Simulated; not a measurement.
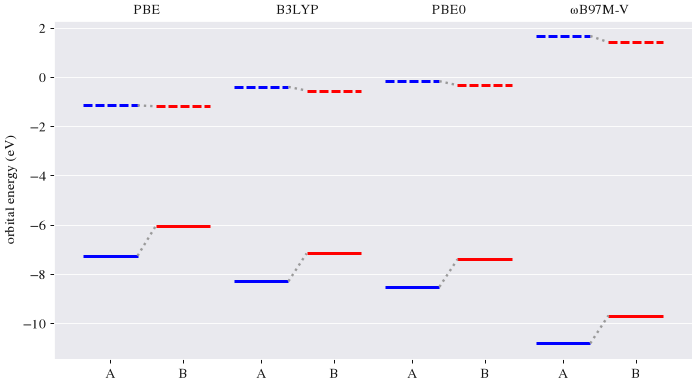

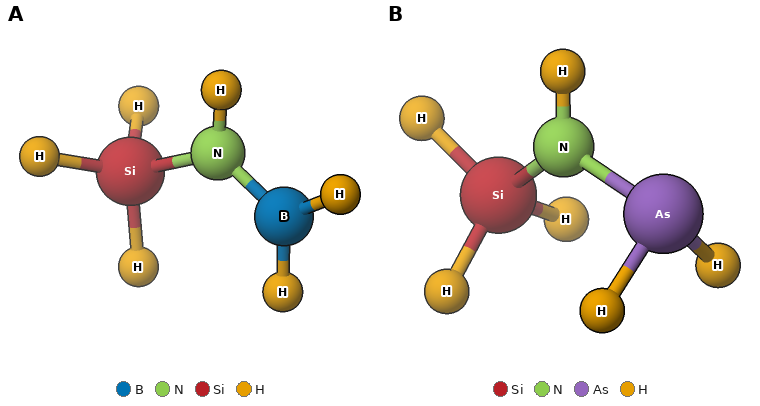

One change: A, BSiNH₆ (SMILES BN[SiH3]), becomes B, SiAsNH₆ (SMILES [SiH3]N[AsH2]). BH₂ on N is replaced by AsH₂. HOMO (solid) and LUMO (dashed) computed in def2-TZVPP at PBE0-D4/def2-TZVP geometries, both minima by their frequencies, gas phase. Empty levels above zero depend strongly on the basis.

Q: What does the change do to HOMO and LUMO?

A: PBE: the HOMO rises by 1.21 eV, the LUMO falls by 0.04 eV, and the separation goes from 6.11 to 4.86 eV. B3LYP: the HOMO rises by 1.13 eV, the LUMO falls by 0.15 eV, and the separation goes from 7.89 to 6.61 eV. PBE0: the HOMO rises by 1.12 eV, the LUMO falls by 0.16 eV, and the separation goes from 8.35 to 7.07 eV. ωB97M-V: the HOMO rises by 1.13 eV, the LUMO falls by 0.25 eV, and the separation goes from 12.48 to 11.10 eV.

Q: Do the functionals agree on the effect?

A: They agree on the direction for both levels; the HOMO shift lies between 1.12 and 1.21 eV and the LUMO shift between −0.25 and −0.04 eV, while the separations themselves differ by up to 6.4 eV between functionals.
